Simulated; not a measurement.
# Geometry relaxation, with input and output: C3H5Ga (charge +1)

The run: geometry relaxation of C3H5Ga, charge +1, multiplicity 2. Method and program: r2SCAN/def2-SVP, UKS.

The geometry comes from this level: PBE0-D4/def2-TZVP. Figures and captions count atoms from 1; the log counts them from 0 in places.

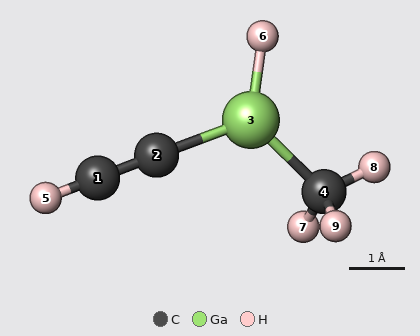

Figure 1. The starting structure (ball-and-stick view, seen at a tilt; atoms are numbered from 1 in the order of the input). Sticks mark near contacts. Bond lengths as drawn: C–C 1.21 Å, C–Ga 1.93 to 1.96 Å, C–H 1.07 to 1.09 Å and Ga–H 1.56 Å.

The input
```yaml
basis:
  gaussian:
    orbitals: def2-SVP
crystal:
  periodic: [false, false, false]
  atoms:
    - {symbol: C, position_ang: [1.498700, 0.816800, -2.138700]}
    - {symbol: C, position_ang: [0.950000, 0.745200, -1.062800]}
    - {symbol: Ga, position_ang: [0.068800, 0.611200, 0.643700]}
    - {symbol: C, position_ang: [-1.036100, -0.972500, 0.966400]}
    - {symbol: H, position_ang: [1.983700, 0.883100, -3.086100]}
    - {symbol: H, position_ang: [0.292600, 1.783100, 1.655500]}
    - {symbol: H, position_ang: [-0.451400, -1.877200, 0.782100]}
    - {symbol: H, position_ang: [-1.435200, -1.006300, 1.980000]}
    - {symbol: H, position_ang: [-1.871000, -0.983500, 0.260000]}
total_charge: 1
magnetization:
  spin_polarized: true
  initial_magnetization: 1
hamiltonian:
  xc: {name: r2SCAN}
relax: {}
```

Launch command:
```bash
dft run run.yaml --threads 1 --pin off --max-ram 3480MiB --events-out events.jsonl --progress --plain --runs-dir runs
```

Log
```
The last accepted step is kept in runs//last_step.txt (removed where the run ends without a failure and the disk answers)
Functional definition: r2SCAN
  name "r2SCAN"
  parameter k0 = 0.174
  parameter k1 = 0.065
  parameter a1 = 4.9479
  exchange = r2scan_x(k0 = k0, k1 = k1, a1 = a1)
  correlation = r2scan_c
1119 factors; their error is unknown
mean field evaluation 1: about -55526.5272 eV, gradient 6.0e1 eV
mean field evaluation 2: about -55426.1687 eV, gradient 1.2e2 eV
mean field evaluation 4: about -55542.7973 eV, gradient 2.6e1 eV
mean field evaluation 8: about -55547.7178 eV, gradient 7.9e-1 eV
mean field evaluation 16: about -55547.6798 eV, gradient 5.7e-3 eV
mean field evaluation 32: about -55547.0064 eV, gradient 6.5e0 eV
mean field -55547.67975258 eV, -2041.3395793378 hartree, gradient 2.6e-5 eV, S^2 0.759388; 5 other end points of the search recorded, 0 dependent functions left out
the calculation of the forces begins
reference -55547.67976546 eV, -2041.3395798111 hartree; 27, 26 occupied and 72, 73 virtual orbitals, 1119 factors
relax step   1: F+E_penalty+E_count = -55547.67975258 eV  Δ(F+E_penalty+E_count) = +0.000e0 eV  max|allowed force component| = 3.521e0 eV/Å  Δτ_max = 0.0000 Å  (141 SCF iters, accepted)
these checks for a lower state are left out or cut short: starts, cluster_reference, orbital_swaps, neighbouring_geometries, increment
1119 factors; their error is unknown
mean field -55547.84263031 eV, -2041.3455649838 hartree, gradient 2.5e-5 eV, S^2 0.761623; 0 other end points of the search recorded, 0 dependent functions left out
the calculation of the forces begins
reference -55547.84264320 eV, -2041.3455654575 hartree; 27, 26 occupied and 72, 73 virtual orbitals, 1119 factors
relax step   2: F+E_penalty+E_count = -55547.84263031 eV  Δ(F+E_penalty+E_count) = -1.629e-1 eV  max|allowed force component| = 6.767e-1 eV/Å  Δτ_max = 0.1001 Å  (46 SCF iters, accepted)
these checks for a lower state are left out or cut short: starts, cluster_reference, orbital_swaps, neighbouring_geometries, increment
1119 factors; their error is unknown
mean field evaluation 64: about -55547.8999 eV, gradient 6.1e-3 eV
mean field -55547.89990777 eV, -2041.3476698918 hartree, gradient 5.7e-5 eV, S^2 0.763840; 0 other end points of the search recorded, 0 dependent functions left out
the calculation of the forces begins
reference -55547.89992068 eV, -2041.3476703659 hartree; 27, 26 occupied and 72, 73 virtual orbitals, 1119 factors
relax step   3: F+E_penalty+E_count = -55547.89990777 eV  Δ(F+E_penalty+E_count) = -5.728e-2 eV  max|allowed force component| = 6.436e-1 eV/Å  Δτ_max = 0.0977 Å  (44 SCF iters, accepted)
these checks for a lower state are left out or cut short: starts, cluster_reference, orbital_swaps, neighbouring_geometries, increment
1119 factors; their error is unknown
mean field -55547.95470557 eV, -2041.3496836735 hartree, gradient 2.2e-5 eV, S^2 0.764256; 0 other end points of the search recorded, 0 dependent functions left out
the calculation of the forces begins
reference -55547.95471843 eV, -2041.3496841463 hartree; 27, 26 occupied and 72, 73 virtual orbitals, 1119 factors
relax step   4: F+E_penalty+E_count = -55547.95470557 eV  Δ(F+E_penalty+E_count) = -5.480e-2 eV  max|allowed force component| = 6.114e-1 eV/Å  Δτ_max = 0.1952 Å  (49 SCF iters, accepted)
these checks for a lower state are left out or cut short: starts, cluster_reference, orbital_swaps, neighbouring_geometries, increment
1119 factors; their error is unknown
mean field -55547.99096958 eV, -2041.3510163513 hartree, gradient 2.6e-5 eV, S^2 0.760332; 0 other end points of the search recorded, 0 dependent functions left out
the calculation of the forces begins
reference -55547.99098248 eV, -2041.3510168257 hartree; 27, 26 occupied and 72, 73 virtual orbitals, 1119 factors
relax step   5: F+E_penalty+E_count = -55547.99096958 eV  Δ(F+E_penalty+E_count) = -3.626e-2 eV  max|allowed force component| = 2.679e-1 eV/Å  Δτ_max = 0.1271 Å  (49 SCF iters, accepted)
these checks for a lower state are left out or cut short: starts, cluster_reference, orbital_swaps, neighbouring_geometries, increment
1119 factors; their error is unknown
mean field -55548.00205212 eV, -2041.3514236273 hartree, gradient 2.2e-5 eV, S^2 0.759288; 0 other end points of the search recorded, 0 dependent functions left out
the calculation of the forces begins
reference -55548.00206507 eV, -2041.3514241032 hartree; 27, 26 occupied and 72, 73 virtual orbitals, 1119 factors
relax step   6: F+E_penalty+E_count = -55548.00205212 eV  Δ(F+E_penalty+E_count) = -1.108e-2 eV  max|allowed force component| = 2.704e-1 eV/Å  Δτ_max = 0.1523 Å  (42 SCF iters, accepted)
these checks for a lower state are left out or cut short: starts, cluster_reference, orbital_swaps, neighbouring_geometries, increment
1119 factors; their error is unknown
mean field evaluation 96: about -55548.0070 eV, gradient 2.7e-5 eV
mean field -55548.00702117 eV, -2041.3516062365 hartree, gradient 2.7e-5 eV, S^2 0.759657; 0 other end points of the search recorded, 0 dependent functions left out
the calculation of the forces begins
reference -55548.00703409 eV, -2041.3516067114 hartree; 27, 26 occupied and 72, 73 virtual orbitals, 1119 factors
relax step   7: F+E_penalty+E_count = -55548.00702117 eV  Δ(F+E_penalty+E_count) = -4.969e-3 eV  max|allowed force component| = 8.093e-2 eV/Å  Δτ_max = 0.0247 Å  (41 SCF iters, accepted)
these checks for a lower state are left out or cut short: starts, cluster_reference, orbital_swaps, neighbouring_geometries, increment
1119 factors; their error is unknown
mean field -55548.00799011 eV, -2041.3516418446 hartree, gradient 2.2e-5 eV, S^2 0.759875; 0 other end points of the search recorded, 0 dependent functions left out
the calculation of the forces begins
reference -55548.00800305 eV, -2041.3516423199 hartree; 27, 26 occupied and 72, 73 virtual orbitals, 1119 factors
relax step   8: F+E_penalty+E_count = -55548.00799011 eV  Δ(F+E_penalty+E_count) = -9.689e-4 eV  max|allowed force component| = 4.168e-2 eV/Å  Δτ_max = 0.0313 Å  (41 SCF iters, accepted)
these checks for a lower state are left out or cut short: starts, cluster_reference, orbital_swaps, neighbouring_geometries, increment
1119 factors; their error is unknown
mean field -55548.00914698 eV, -2041.3516843585 hartree, gradient 2.5e-5 eV, S^2 0.759933; 0 other end points of the search recorded, 0 dependent functions left out
the calculation of the forces begins
reference -55548.00915993 eV, -2041.3516848344 hartree; 27, 26 occupied and 72, 73 virtual orbitals, 1119 factors
relax step   9: F+E_penalty+E_count = -55548.00914698 eV  Δ(F+E_penalty+E_count) = -1.157e-3 eV  max|allowed force component| = 1.581e-1 eV/Å  Δτ_max = 0.0288 Å  (40 SCF iters, accepted)
these checks for a lower state are left out or cut short: starts, cluster_reference, orbital_swaps, neighbouring_geometries, increment
1119 factors; their error is unknown
mean field -55548.00939727 eV, -2041.3516935567 hartree, gradient 2.3e-5 eV, S^2 0.760114; 0 other end points of the search recorded, 0 dependent functions left out
the calculation of the forces begins
reference -55548.00941022 eV, -2041.3516940326 hartree; 27, 26 occupied and 72, 73 virtual orbitals, 1119 factors
relax step  10: F+E_penalty+E_count = -55548.00939727 eV  Δ(F+E_penalty+E_count) = -2.503e-4 eV  max|allowed force component| = 3.043e-2 eV/Å  Δτ_max = 0.0077 Å  (42 SCF iters, accepted)
these checks for a lower state are left out or cut short: starts, cluster_reference, orbital_swaps, neighbouring_geometries, increment
1119 factors; their error is unknown
mean field -55548.00941541 eV, -2041.3516942230 hartree, gradient 2.6e-5 eV, S^2 0.760130; 0 other end points of the search recorded, 0 dependent functions left out
the calculation of the forces begins
reference -55548.00942835 eV, -2041.3516946989 hartree; 27, 26 occupied and 72, 73 virtual orbitals, 1119 factors
relax step  11: F+E_penalty+E_count = -55548.00941541 eV  Δ(F+E_penalty+E_count) = -1.813e-5 eV  max|allowed force component| = 4.852e-3 eV/Å  Δτ_max = 0.0036 Å  (35 SCF iters, accepted)
1119 factors; their error is unknown
mean field evaluation 128: about -55420.7739 eV, gradient 1.2e2 eV
```

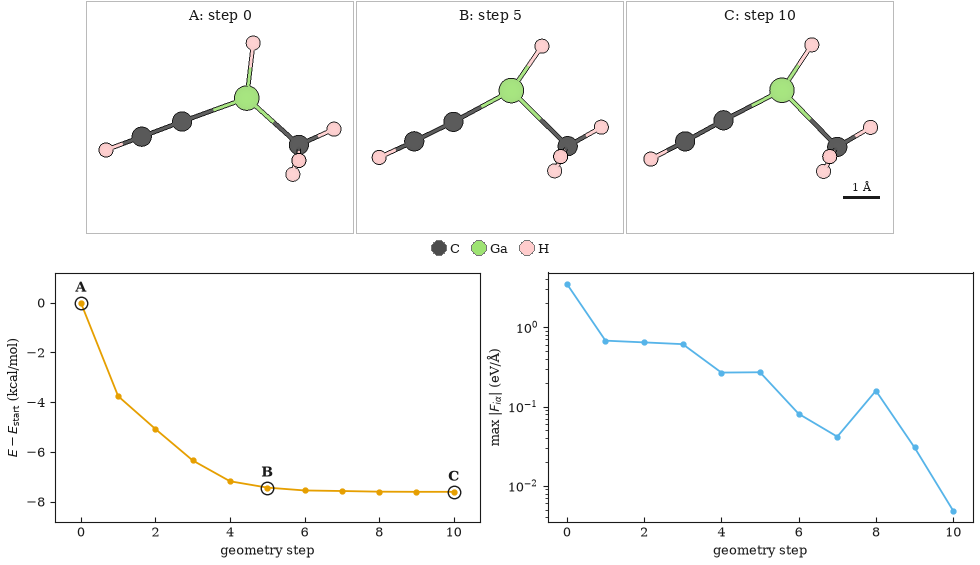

Figure 2. Frames of the relaxation (ball-and-stick view, seen at a tilt) above the curves, on which the letters mark them (the first geometry is step 0 here and step 1 in the log).

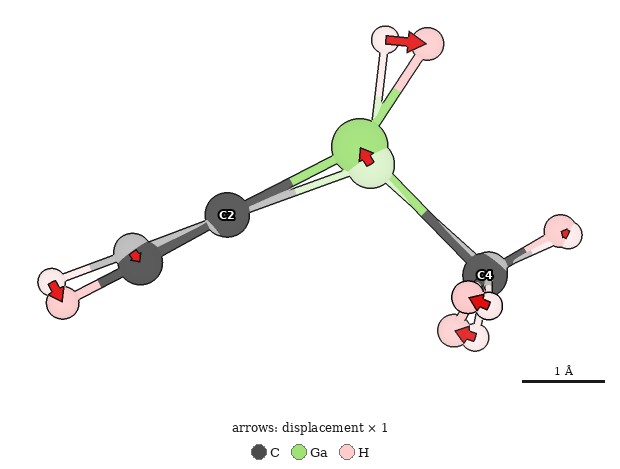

Figure 3. Start (faint) and end (solid) with the displacements as red arrows, at true length (ball-and-stick view, seen at a tilt). The two geometries are laid on each other by the best rigid fit. H6 moves most after the best rigid fit: 0.52 Å. By element the largest moves are H 0.52 Å, Ga 0.26 Å, C 0.16 Å. Distances before and after: Ga3–C4 1.958 → 2.214 Å, C2–Ga3 1.925 → 1.844 Å, Ga3–H6 1.564 → 1.532 Å, C1–C2 1.210 → 1.228 Å. Among the angles that change: C2–Ga3–H6 117.1° → 150.7°, C4–Ga3–H6 125.5° → 103.0°, Ga3–C4–H9 109.4° → 96.9°. After 10 geometry steps the energy has fallen by 7.60 kcal/mol. Largest force component: 3.5 eV/Å at the start, 0.0049 eV/Å at the end. (Atoms are counted from 1 in the order of the input.)

```
mean field -55548.00941541 eV, -2041.3516942230 hartree, gradient 2.8e-5 eV, S^2 0.760130; 3 other end points of the search recorded, 0 dependent functions left out
the calculation of the forces begins
reference -55548.00942835 eV, -2041.3516946989 hartree; 27, 26 occupied and 72, 73 virtual orbitals, 1119 factors
Total energy: -55548.00942835 eV, -2041.3516946989 hartree
Atom 0 at     1.417673     0.683072    -2.139732 Å, force     0.001941    -0.000895    -0.004852 eV/Å
Atom 1 at     0.935674     0.761534    -1.012884 Å, force    -0.002279    -0.000641     0.004166 eV/Å
Atom 2 at     0.189097     0.834574     0.672165 Å, force     0.001585     0.001035    -0.002913 eV/Å
Atom 3 at    -1.022523    -1.004479     0.897832 Å, force    -0.001441    -0.001889     0.000041 eV/Å
Atom 4 at     1.854561     0.638243    -3.128372 Å, force     0.000522     0.000097    -0.000786 eV/Å
Atom 5 at    -0.017086     1.548234     2.011830 Å, force    -0.001385     0.001309     0.004180 eV/Å
Atom 6 at    -0.240476    -1.738304     0.662412 Å, force     0.001288    -0.000054    -0.000087 eV/Å
Atom 7 at    -1.368930    -0.938867     1.934444 Å, force     0.000136    -0.000379     0.000274 eV/Å
Atom 8 at    -1.747891    -0.784107     0.102404 Å, force    -0.000367     0.001417    -0.000024 eV/Å
Dipole moment:    -0.170154    -0.282441    -0.003108 e Å
```

Trajectory as extended XYZ (Å, eV, eV/Å), 11 frames, from step=1 to step=11
```
9
Properties=species:S:1:pos:R:3:forces:R:3 step=1 energy=-55547.67975
C     1.4987    0.8168   -2.1387    1.3291   0.1626  -2.6209
C     0.9500    0.7452   -1.0628   -1.8178  -0.2714   3.5212
Ga    0.0688    0.6112    0.6437    0.5059   0.2955  -0.7081
C    -1.0361   -0.9725    0.9664   -0.7140  -0.9050   0.3364
H     1.9837    0.8831   -3.0861    0.3112   0.0573  -0.5891
H     0.2926    1.7831    1.6555   -0.1050  -0.0393   0.1744
H    -0.4514   -1.8772    0.7821    0.5907  -0.0443  -0.1114
H    -1.4352   -1.0063    1.9800    0.0570   0.3160   0.3836
H    -1.8710   -0.9835    0.2600   -0.1571   0.4286  -0.3862
9
Properties=species:S:1:pos:R:3:forces:R:3 step=2 energy=-55547.84263
C     1.5168    0.8203   -2.1749   -0.1883  -0.0574   0.3271
C     0.9458    0.7317   -1.0717   -0.0748  -0.0370   0.1106
Ga    0.0665    0.5873    0.6194    0.5211   0.4763  -0.5020
C    -1.0576   -0.9915    0.9875   -0.5266  -0.6767   0.2287
H     2.0141    0.9025   -3.1296    0.0835   0.0319  -0.1371
H     0.2331    1.7161    1.7001   -0.0902  -0.1133   0.0477
H    -0.4113   -1.8650    0.7974    0.1053   0.1170  -0.0122
H    -1.4294   -0.9630    2.0213    0.0909   0.1193  -0.0405
H    -1.8780   -0.9384    0.2507    0.0790   0.1400  -0.0223
9
Properties=species:S:1:pos:R:3:forces:R:3 step=3 energy=-55547.89991
C     1.5222    0.8200   -2.1902   -0.3589  -0.0960   0.6436
C     0.9497    0.7274   -1.0857    0.3010   0.0027  -0.6394
Ga    0.0878    0.5896    0.5810    0.3332   0.4336  -0.1566
C    -1.0727   -1.0074    0.9993   -0.2972  -0.3399   0.1682
H     2.0247    0.9104   -3.1484   -0.0337   0.0129   0.0886
H     0.1759    1.6493    1.7425   -0.0951  -0.1803  -0.0262
H    -0.3923   -1.8576    0.8131   -0.0348   0.1221   0.0081
H    -1.4171   -0.9189    2.0409    0.0708   0.0154  -0.1536
H    -1.8782   -0.9128    0.2477    0.1147   0.0298   0.0673
9
Properties=species:S:1:pos:R:3:forces:R:3 step=4 energy=-55547.95471
C     1.5257    0.8048   -2.2191   -0.2235  -0.0452   0.4196
C     0.9645    0.7272   -1.1185    0.2728  -0.0216  -0.6114
Ga    0.1358    0.6322    0.5332    0.0612   0.4469   0.4413
C    -1.0832   -1.0126    1.0136   -0.1043  -0.1132   0.0497
H     2.0273    0.8933   -3.1787   -0.0703  -0.0119   0.1353
H     0.0592    1.5308    1.8447   -0.0158  -0.3182  -0.3725
H    -0.3626   -1.8277    0.8230   -0.0782   0.1096   0.0152
H    -1.4019   -0.8770    2.0570    0.0451  -0.0358  -0.1712
H    -1.8648   -0.8711    0.2449    0.1130  -0.0105   0.0941
9
Properties=species:S:1:pos:R:3:forces:R:3 step=5 energy=-55547.99097
C     1.4939    0.7603   -2.2094   -0.0205   0.0165   0.0664
C     0.9622    0.7366   -1.1023    0.0341  -0.0703  -0.1604
Ga    0.1878    0.7436    0.5654   -0.0914   0.0604   0.2679
C    -1.0869   -1.0329    0.9967    0.1733   0.1671  -0.1613
H     1.9760    0.8096   -3.1776   -0.0266  -0.0237   0.0256
H    -0.0038    1.4804    1.9098    0.0089  -0.0566  -0.0869
H    -0.3033   -1.7758    0.7820   -0.0900   0.0041   0.0089
H    -1.4102   -0.9093    2.0344   -0.0109  -0.0271  -0.0097
H    -1.8158   -0.8127    0.2011    0.0232  -0.0704   0.0496
9
Properties=species:S:1:pos:R:3:forces:R:3 step=6 energy=-55548.00205
C     1.4302    0.6923   -2.1591    0.0712   0.0040  -0.1466
C     0.9270    0.7271   -1.0417   -0.0744   0.0956   0.2704
Ga    0.1971    0.8337    0.6525    0.0191  -0.1731  -0.2407
C    -1.0259   -0.9910    0.9203   -0.0952  -0.1953  -0.0545
H     1.8889    0.6908   -3.1390   -0.0167  -0.0302  -0.0025
H    -0.0192    1.5158    1.9949    0.0065   0.1239   0.1344
H    -0.2523   -1.7394    0.6963    0.0153   0.0646  -0.0083
H    -1.3868   -0.9364    1.9514    0.0251   0.0653   0.0530
H    -1.7588   -0.7931    0.1245    0.0492   0.0452  -0.0052
9
Properties=species:S:1:pos:R:3:forces:R:3 step=7 energy=-55548.00702
C     1.4226    0.6905   -2.1477    0.0360  -0.0075  -0.0809
C     0.9225    0.7242   -1.0277    0.0485   0.0494  -0.0080
Ga    0.1938    0.8128    0.6592   -0.0564   0.0255   0.0672
C    -1.0303   -1.0059    0.9111    0.0017  -0.0009   0.0068
H     1.8764    0.6864   -3.1299   -0.0139  -0.0176   0.0021
H    -0.0132    1.5395    1.9917    0.0145   0.0023   0.0071
H    -0.2436   -1.7396    0.6867   -0.0407  -0.0006  -0.0028
H    -1.3776   -0.9244    1.9463   -0.0071  -0.0203  -0.0086
H    -1.7504   -0.7836    0.1104    0.0174  -0.0304   0.0171
9
Properties=species:S:1:pos:R:3:forces:R:3 step=8 energy=-55548.00799
C     1.4222    0.6889   -2.1462   -0.0120  -0.0109   0.0136
C     0.9266    0.7345   -1.0234    0.0417   0.0335  -0.0354
Ga    0.1900    0.8201    0.6639   -0.0202   0.0119   0.0281
C    -1.0292   -1.0066    0.9109   -0.0032   0.0050   0.0196
H     1.8700    0.6719   -3.1306   -0.0011  -0.0085  -0.0083
H    -0.0033    1.5584    1.9933   -0.0056  -0.0180   0.0046
H    -0.2419   -1.7353    0.6794    0.0094  -0.0255  -0.0086
H    -1.3896   -0.9531    1.9432    0.0110   0.0197   0.0073
H    -1.7448   -0.7789    0.1096   -0.0199  -0.0072  -0.0209
9
Properties=species:S:1:pos:R:3:forces:R:3 step=9 energy=-55548.00915
C     1.4176    0.6845   -2.1412    0.0671  -0.0072  -0.1530
C     0.9346    0.7562   -1.0164   -0.0663   0.0127   0.1581
Ga    0.1916    0.8333    0.6700   -0.0068  -0.0002   0.0106
C    -1.0259   -1.0063    0.9014    0.0151   0.0035  -0.0312
H     1.8563    0.6465   -3.1292   -0.0006  -0.0046  -0.0035
H    -0.0112    1.5495    2.0101   -0.0012  -0.0105  -0.0094
H    -0.2395   -1.7373    0.6698   -0.0083   0.0047   0.0112
H    -1.3780   -0.9398    1.9359   -0.0001   0.0015   0.0021
H    -1.7452   -0.7868    0.0998    0.0011   0.0001   0.0151
9
Properties=species:S:1:pos:R:3:forces:R:3 step=10 energy=-55548.00940
C     1.4173    0.6832   -2.1409   -0.0125   0.0017   0.0295
C     0.9355    0.7609   -1.0134    0.0134  -0.0005  -0.0304
Ga    0.1899    0.8347    0.6724    0.0022  -0.0008  -0.0045
C    -1.0231   -1.0045    0.8984    0.0052   0.0007  -0.0105
H     1.8540    0.6391   -3.1299   -0.0043   0.0000   0.0097
H    -0.0166    1.5463    2.0137    0.0010  -0.0001  -0.0033
H    -0.2393   -1.7375    0.6657   -0.0025   0.0009   0.0034
H    -1.3721   -0.9373    1.9340   -0.0016  -0.0018   0.0017
H    -1.7456   -0.7850    0.1001   -0.0008  -0.0001   0.0045
9
Properties=species:S:1:pos:R:3:forces:R:3 step=11 energy=-55548.00942
C     1.4177    0.6831   -2.1397    0.0019  -0.0009  -0.0049
C     0.9357    0.7615   -1.0129   -0.0023  -0.0006   0.0042
Ga    0.1891    0.8346    0.6722    0.0016   0.0010  -0.0029
C    -1.0225   -1.0045    0.8978   -0.0014  -0.0019   0.0000
H     1.8546    0.6382   -3.1284    0.0005   0.0001  -0.0008
H    -0.0171    1.5482    2.0118   -0.0014   0.0013   0.0042
H    -0.2405   -1.7383    0.6624    0.0013  -0.0001  -0.0001
H    -1.3689   -0.9389    1.9344    0.0001  -0.0004   0.0003
H    -1.7479   -0.7841    0.1024   -0.0004   0.0014   0.0000
```

Results in brief

- outcome: converged
- total energy: −2041.351695 hartree
- basis functions: 99
- largest force: 0.005 eV/Å
- ⟨S²⟩: 0.760
- SCF solution under orbital rotations: stable
- hardware: 1 thread of Arm Neoverse V1, 24 GiB of memory available, shared host
- wall time: 2.5 min
- peak memory: 0.27 GiB
